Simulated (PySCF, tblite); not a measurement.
# C₂H₁₀BBrN₂: geometry, infrared bands and NMR shifts

What infrared bands and NMR shifts should C₂H₁₀BBrN₂ (`C[NH+](C)[B@@H-](N)Br`) show?

Programs: tblite 0.8.0 and PySCF 2.14.0, with density-fitted response routines of our own. Each step states its level of theory. These are calculated values for one molecule in the gas phase, unless marked as measured. Atoms count from 0, in the outputs and in this text.

### 1 The starting structure

16 atoms, charge 0, multiplicity 1; geometry from: force field or distance geometry start.

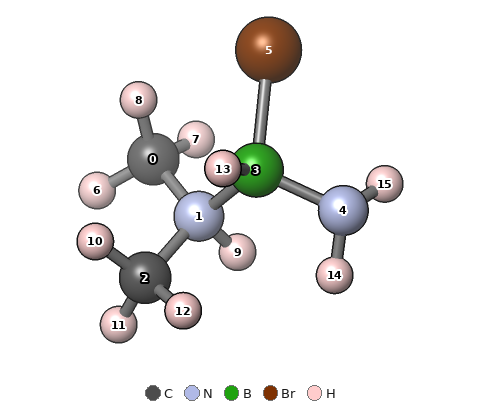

As it starts; carbon dark grey, nitrogen light blue, boron green, bromine brown, hydrogen pink, atoms numbered.

### 2 Optimising the geometry with GFN2-xTB

The job: settings as JSON, then the geometry in Å.

```
{"job": {"kind": "relax", "xc": "GFN2-xTB", "basis": "xTB"}, "charge": 0, "multiplicity": 1}
C     -0.919600     1.321400    -0.023900
N     -0.283900     0.057800    -0.247800
C     -1.185600    -1.082300    -0.127600
B      0.965100    -0.128200     0.617600
N      2.123300    -0.691200    -0.187500
Br     1.487200     1.672100     1.339500
H     -1.974100     1.294300    -0.358400
H     -0.378300     2.097700    -0.622500
H     -0.792900     1.632900     1.034000
H      0.023700     0.050900    -1.241900
H     -1.680500    -0.993700     0.854900
H     -1.917600    -1.106200    -0.972100
H     -0.584300    -2.012200    -0.122600
H      0.698300    -0.831100     1.551200
H      1.709600    -1.333400    -0.899700
H      2.702000     0.060200    -0.604600
```

Command:

```console
OMP_NUM_THREADS=1 python probes_run.py task.json out
```

This one command runs all jobs of the session in turn.

What it wrote:

```text
step      E/eV     max force
  0    -559.59680    2.777
  1    -559.86879    1.622
  2    -560.03739    0.887
  3    -560.13167    0.656
  4    -560.21449    0.508
  5    -560.25776    0.419
  6    -560.28613    0.486
  7    -560.32016    0.534
  8    -560.35171    0.402
  9    -560.37300    0.359
 10    -560.38747    0.318
 11    -560.40090    0.321
 12    -560.41703    0.328
 13    -560.43567    0.378
 14    -560.45257    0.347
 15    -560.46612    0.357
 16    -560.47693    0.247
 17    -560.48515    0.304
 18    -560.49313    0.348
 19    -560.50065    0.298
 20    -560.50760    0.187
 21    -560.51256    0.236
 22    -560.51474    0.285
 23    -560.51782    0.175
 24    -560.52048    0.143
 25    -560.52384    0.151
 26    -560.52665    0.123
 27    -560.52869    0.098
 28    -560.52999    0.094
 29    -560.53131    0.104
 30    -560.53309    0.125
 31    -560.53543    0.130
 32    -560.53786    0.120
 33    -560.54000    0.104
 34    -560.54183    0.117
 35    -560.54327    0.090
 36    -560.54431    0.082
 37    -560.54511    0.079
 38    -560.54589    0.096
 39    -560.54666    0.074
 40    -560.54724    0.054
 41    -560.54756    0.073
 42    -560.54783    0.049
 43    -560.54810    0.037
 44    -560.54869    0.051
 45    -560.54908    0.048
 46    -560.54959    0.058
 47    -560.55001    0.048
 48    -560.55043    0.038
 49    -560.55079    0.042
 50    -560.55116    0.052
 51    -560.55154    0.060
 52    -560.55196    0.050
 53    -560.55236    0.047
 54    -560.55273    0.049
 55    -560.55312    0.059
 56    -560.55356    0.059
 57    -560.55402    0.044
 58    -560.55440    0.051
 59    -560.55470    0.042
 60    -560.55501    0.044
 61    -560.55540    0.053
 62    -560.55583    0.052
 63    -560.55619    0.045
 64    -560.55641    0.042
 65    -560.55657    0.038
 66    -560.55678    0.049
 67    -560.55711    0.061
 68    -560.55760    0.069
 69    -560.55823    0.074
 70    -560.55884    0.065
 71    -560.55946    0.074
 72    -560.56042    0.103
 73    -560.56210    0.140
 74    -560.56382    0.133
 75    -560.56484    0.168
 76    -560.56686    0.118
 77    -560.56870    0.097
 78    -560.57129    0.192
 79    -560.57573    0.320
 80    -560.58106    0.312
 81    -560.58774    0.286
 82    -560.59241    0.204
 83    -560.59627    0.594
 84    -560.60060    0.502
 85    -560.60360    0.249
 86    -560.61034    0.157
 87    -560.61384    0.436
 88    -560.61896    0.228
 89    -560.62538    0.153
 90    -560.63217    0.333
 91    -560.63546    0.203
 92    -560.63936    0.145
 93    -560.64201    0.214
 94    -560.64387    0.160
 95    -560.64580    0.244
 96    -560.64801    0.103
 97    -560.64990    0.106
 98    -560.65130    0.083
 99    -560.65259    0.086
100    -560.65445    0.084
101    -560.65585    0.138
102    -560.65664    0.179
103    -560.65749    0.044
104    -560.65783    0.046
105    -560.65804    0.038
106    -560.65834    0.040
107    -560.65854    0.049
108    -560.65871    0.042
109    -560.65882    0.035
110    -560.65894    0.025
111    -560.65910    0.028
112    -560.65927    0.028
113    -560.65938    0.019
114    -560.65943    0.013
115    -560.65946    0.013
116    -560.65948    0.011
117    -560.65951    0.012
118    -560.65953    0.013
119    -560.65955    0.014
120    -560.65957    0.014
121    -560.65957    0.010
```

Relaxation path: (not every step is listed)

```tsv
step	energy from step 0 (eV)	largest force (eV/Å)
0	0.0000	2.7768
1	-0.2720	1.6220
2	-0.4406	0.8872
3	-0.5349	0.6561
4	-0.6177	0.5076
5	-0.6610	0.4194
6	-0.6893	0.4855
7	-0.7234	0.5342
8	-0.7549	0.4022
18	-0.8963	0.3480
28	-0.9332	0.0941
38	-0.9491	0.0955
48	-0.9536	0.0377
58	-0.9576	0.0506
68	-0.9608	0.0695
78	-0.9745	0.1916
88	-1.0222	0.2282
98	-1.0545	0.0832
108	-1.0619	0.0422
116	-1.0627	0.0110
117	-1.0627	0.0117
118	-1.0627	0.0132
119	-1.0627	0.0145
120	-1.0628	0.0143
121	-1.0628	0.0100
```

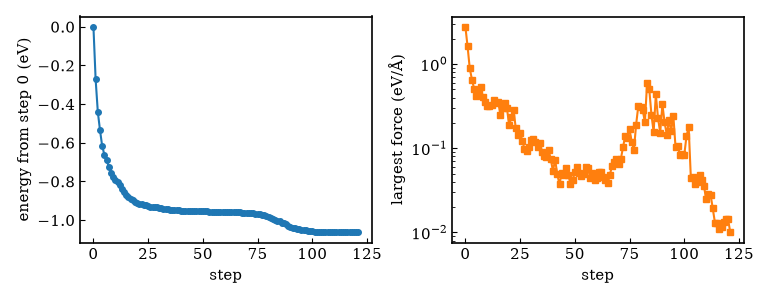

Energy and force, step by step.

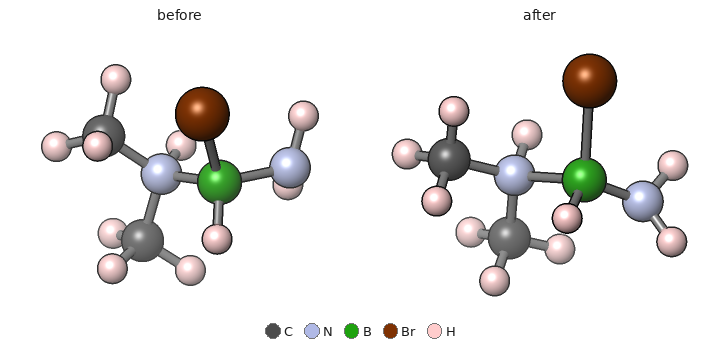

The geometry before (left) and after (right).

Close pairs (by a distance rule), those that changed most:

```tsv
bond	before (Å)	after (Å)	change (Å)
N1–B3	1.531	1.724	+0.194
B3–N4	1.519	1.454	-0.065
N4–H14	1.044	1.004	-0.040
C0–H7	1.120	1.089	-0.031
C0–N1	1.432	1.461	+0.029
N4–H15	1.036	1.007	-0.029
C2–H11	1.118	1.092	-0.026
C0–H8	1.110	1.089	-0.021
```

The final coordinates are the input of the step that follows.

### 3 Infrared spectrum with GFN2-xTB

The job: settings as JSON, then the geometry in Å.

```
{"job": {"kind": "ir", "xc": "GFN2-xTB", "basis": "xTB"}, "charge": 0, "multiplicity": 1}
C     -1.201750     1.305614     0.256738
N     -0.334311     0.276589    -0.312142
C     -1.034903    -0.997235    -0.447896
B      1.152185     0.073059     0.537864
N      1.823958    -1.049931    -0.095723
Br     2.031280     1.852859     0.194848
H     -2.102402     1.438220    -0.346331
H     -0.668892     2.253375     0.311563
H     -1.488317     1.008562     1.264703
H     -0.034535     0.583249    -1.238038
H     -1.381769    -1.314982     0.534054
H     -1.889716    -0.912139    -1.121423
H     -0.336017    -1.741795    -0.824166
H      0.848816    -0.068801     1.673394
H      2.160427    -1.807381     0.470867
H      2.448345    -0.890319    -0.869723
```

What it wrote:

```text
mode    cm-1     km/mol
  1      61.1      1.24
  2     129.0     27.25
  3     174.3      3.85
  4     211.7      1.39
  5     222.3      0.60
  6     251.7      4.63
  7     295.1      8.70
  8     313.9     14.49
  9     355.7     12.04
 10     411.4     69.15
 11     443.4      6.05
 12     520.9     78.01
 13     597.9    239.71
 14     901.1     25.62
 15     962.2     60.86
 16     979.9     58.61
 17    1007.3      6.35
 18    1054.9     17.50
 19    1058.9     55.03
 20    1075.4    119.55
 21    1122.7    258.34
 22    1164.0     14.05
 23    1207.2      3.31
 24    1240.8     30.12
 25    1339.6     31.38
 26    1401.1      0.49
 27    1422.0     16.58
 28    1463.5      5.05
 29    1474.7      7.64
 30    1477.3     11.24
 31    1486.2     15.95
 32    1567.8     59.61
 33    2519.4    127.15
 34    2985.6      9.29
 35    2987.8     61.81
 36    3031.8      0.73
 37    3035.2     14.43
 38    3036.7      1.21
 39    3039.5     11.99
 40    3296.8      8.87
 41    3497.0      3.39
 42    3545.3      1.12
```

Which atoms move in the most intense modes:

```tsv
cm⁻¹	km/mol	atoms
411	69.2	H15 37 %, N4 11 %, B3 10 %
521	78.0	B3 54 %, H14 16 %
598	239.7	B3 39 %, N1 17 %, H15 17 %
962	60.9	C0 25 %, C2 24 %, N1 21 %, H12 15 %
1075	119.5	H9 24 %, H13 21 %, B3 16 %, H15 11 %
1123	258.3	B3 39 %, H13 38 %, N4 11 %
2519	127.2	H13 93 %
2988	61.8	H11 70 %, H6 23 %
```

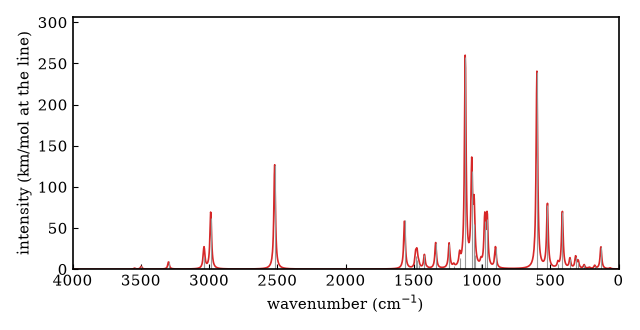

The infrared spectrum from these modes, unscaled. Lines are broadened to a width of 14 cm⁻¹ (Lorentzian).

### 4 NMR shieldings: PBE0/pcSseg-1

Same as in step 3 but for these lines:

```diff
@@ -1,2 +1,2 @@
-{"job": {"kind": "ir", "xc": "GFN2-xTB", "basis": "xTB"}, "charge": 0, "multiplicity": 1}
+{"job": {"kind": "nmr", "xc": "PBE0", "basis": "pcSseg-1"}, "charge": 0, "multiplicity": 1}
 C     -1.201750     1.305614     0.256738
```

Method: GIAO PBE0/pcSseg-1 NMR shielding, non-relativistic, gas phase.

What it wrote:

```text
coarse grid: 57832 points
cycle   1  E = -2789.9029255286  dE = -7.378e-01  |g| = 8.004e-01  |ddm| = 3.372e+00
cycle   2  E = -2789.8924039903  dE =  1.052e-02  |g| = 6.219e-01  |ddm| = 9.380e-01
cycle   3  E = -2789.9537345631  dE = -6.133e-02  |g| = 2.141e-01  |ddm| = 6.044e-01
cycle   4  E = -2789.9631126122  dE = -9.378e-03  |g| = 2.481e-02  |ddm| = 1.739e-01
cycle   5  E = -2789.9632218213  dE = -1.092e-04  |g| = 8.130e-03  |ddm| = 2.634e-02
cycle   6  E = -2789.9632375445  dE = -1.572e-05  |g| = 1.503e-03  |ddm| = 7.680e-03
cycle   7  E = -2789.9632380011  dE = -4.566e-07  |g| = 8.136e-04  |ddm| = 2.125e-03
final grid: 122408 points
cycle   8  E = -2789.9632760838  dE =  3.402e-08  |g| = 1.112e-03  |ddm| = 2.274e-03
cycle   9  E = -2789.9632758100  dE =  2.738e-07  |g| = 1.608e-03  |ddm| = 1.963e-03
cycle  10  E = -2789.9632763331  dE = -5.231e-07  |g| = 6.646e-05  |ddm| = 1.151e-03
cycle  11  E = -2789.9632763341  dE = -9.495e-10  |g| = 7.788e-06  |ddm| = 6.003e-05
converged SCF energy = -2789.9632763341

GIAO shielding tensors (ppm)
atom      isotropic    diamagn.    paramagn.     s11        s22        s33       span
  0 C      146.918     246.181     -99.263    124.407    131.859    184.487     60.079
  1 N      185.741     321.489    -135.748    150.525    195.232    211.466     60.941
  2 C      148.197     247.235     -99.038    128.278    133.852    182.461     54.183
  3 B       99.891     186.869     -86.978     81.626    106.004    112.044     30.417
  4 N      225.106     313.933     -88.827    192.268    227.912    255.139     62.871
  5 Br    2622.445    3126.322    -503.877   2371.193   2542.705   2953.436    582.243
  6 H       29.435      29.164       0.271     24.799     26.833     36.673     11.874
  7 H       27.683      29.278      -1.595     20.441     31.101     31.508     11.068
  8 H       29.484      29.787      -0.304     26.108     26.783     35.560      9.452
  9 H       30.104      34.212      -4.108     24.995     29.395     35.920     10.925
 10 H       29.811      30.444      -0.633     26.085     26.960     36.388     10.303
 11 H       29.604      29.774      -0.170     25.108     27.024     36.679     11.570
 12 H       27.220      29.910      -2.690     20.833     28.815     32.013     11.181
 13 H       28.468      30.572      -2.104     26.485     27.977     30.940      4.454
 14 H       30.395      30.522      -0.127     23.863     25.779     41.544     17.681
 15 H       31.423      30.884       0.539     24.309     29.630     40.331     16.022
```

Wall time 55 s (1 thread of AMD EPYC, shared host); peak memory 0.84 GiB.

The references, computed at this level on geometries of the same kind, shield at (ppm): 1H TMS 31.72, 13C TMS 186.9, 15N NH3 267.7, 11B BF3·OEt2 100.1, 79Br HBr 2622. Their shielding less the atom's gives the shift. The references are single molecules in the gas phase, so shifts against H2O, NH3, PH3, H3PO4 or CFCl3 are not on the usual liquid scales and can be off by tens of ppm. Atoms listed in one row are averaged.

```tsv
atoms	environment	σ (ppm)	δ (ppm)	δ scaled to CDCl3
C0	methyl carbon bonded to N	146.9	40.0	37.1
C2	methyl carbon bonded to N	148.2	38.7	35.9
H13	hydrogen on a boron bonded to Br, 2 N	28.47	3.25	–
H6, H7, H8	hydrogen on a methyl carbon bonded to N	28.87	2.85	2.79
H10, H11, H12	hydrogen on a methyl carbon bonded to N	28.88	2.84	2.78
H9	hydrogen on a donor nitrogen of a Lewis adduct	30.10	1.61	–
H14, H15	hydrogen on a nitrogen bonded to B	30.91	0.81	–
N1	donor nitrogen of a Lewis adduct	185.7	82.0	–
N4	nitrogen bonded to B, 2 H	225.1	42.6	–
B3	boron bonded to Br, 2 N, H	99.9	0.2	–
Br5	bromine bonded to B	2622	0	–
```

The scaled column applies a straight-line fit of computed shieldings to shifts measured in CDCl3, with any fitted terms for Cl, Br or S neighbours (root-mean-square error 0.16 ppm for H, 1.9 ppm for C).

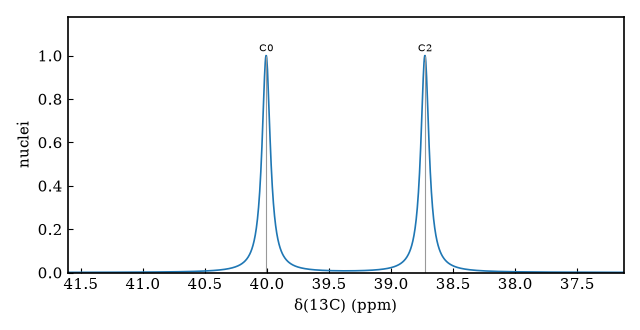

13C lines at the computed shifts, without couplings. Lines are broadened to a width of 0.08 ppm (Lorentzian).

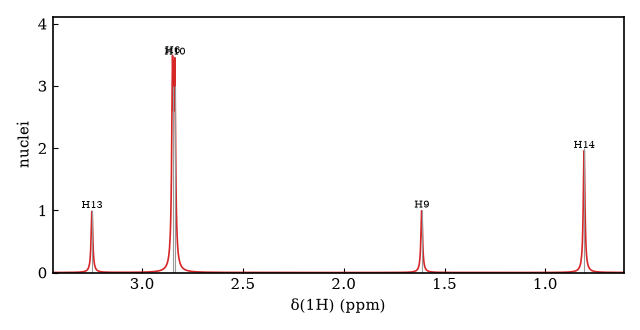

1H lines at the computed shifts, without couplings. Lines are broadened to a width of 0.01 ppm (Lorentzian).

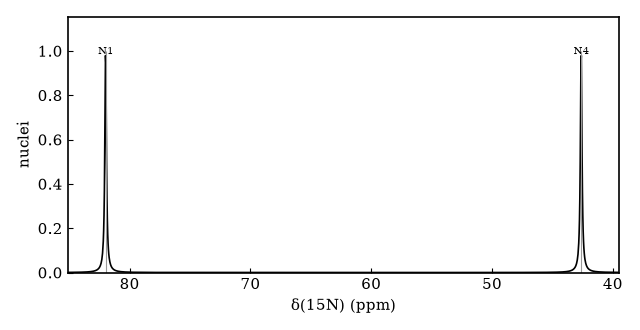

15N lines at the computed shifts, without couplings. Lines are broadened to a width of 0.16 ppm (Lorentzian).

The run also stored atomic charges by several schemes (e):

```tsv
atoms	Mulliken	IAO	Hirshfeld	ESP fit
C0	-0.11	-0.31	-0.06	-0.51
N1	-0.53	-0.17	-0.01	0.05
C2	-0.10	-0.32	-0.06	-0.15
B3	0.33	-0.01	0.07	0.18
N4	-0.54	-0.66	-0.30	-0.87
Br5	-0.42	-0.25	-0.19	-0.32
```

Hirshfeld charges:

C0 -0.06; N1 -0.01; C2 -0.06; B3 0.07; N4 -0.30; Br5 -0.19; H6 0.05; H7 0.04; H8 0.06; H9 0.13; H10 0.06; H11 0.05; H12 0.04; H13 -0.09; H14 0.11; H15 0.10

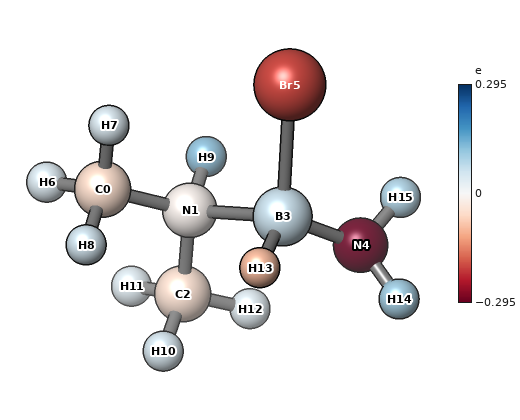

Hirshfeld charges, as colours on the atoms.

Mayer bond orders: C0–N1 0.94, N1–C2 0.94, N1–B3 0.51, B3–N4 1.10, B3–Br5 0.83.

### 5 Results

| quantity | value |
| --- | --- |
| strongest single infrared mode (GFN2-xTB) | 1123 cm⁻¹, 258 km/mol |
| zero-point energy (GFN2-xTB) | 83.4 kcal/mol |
| 13C shifts against TMS (PBE0/pcSseg-1) | 40.0, 38.7 ppm |
| 1H shifts against TMS (PBE0/pcSseg-1, means over atoms taken as alike) | 3.25, 2.85, 2.84, 1.61, 0.81 ppm |
| 15N shifts against NH3 (PBE0/pcSseg-1) | 82.0, 42.6 ppm |
| 11B shifts against BF3·OEt2 (PBE0/pcSseg-1) | 0.2 ppm |
| 79Br shifts against HBr (PBE0/pcSseg-1) | 0 ppm |

**Reading.** Over 121 steps the energy fell by 1.063 eV; of the close pairs, N1–B3 changed most, 1.531 to 1.724 Å. No mode is imaginary among the 42: a minimum at this level. The strongest single mode, at 1123 cm⁻¹, moves mainly B3 and H13. GFN2-xTB is a fitted tight-binding method: band positions and strengths are rough. Its intensities can rank the bands wrongly. At PBE0/pcSseg-1: The widest tensor belongs to Br5: span 582 ppm, with a paramagnetic part of -504 ppm. Spin-orbit coupling is left out, which matters for shieldings and couplings at and beside the heavy atoms.
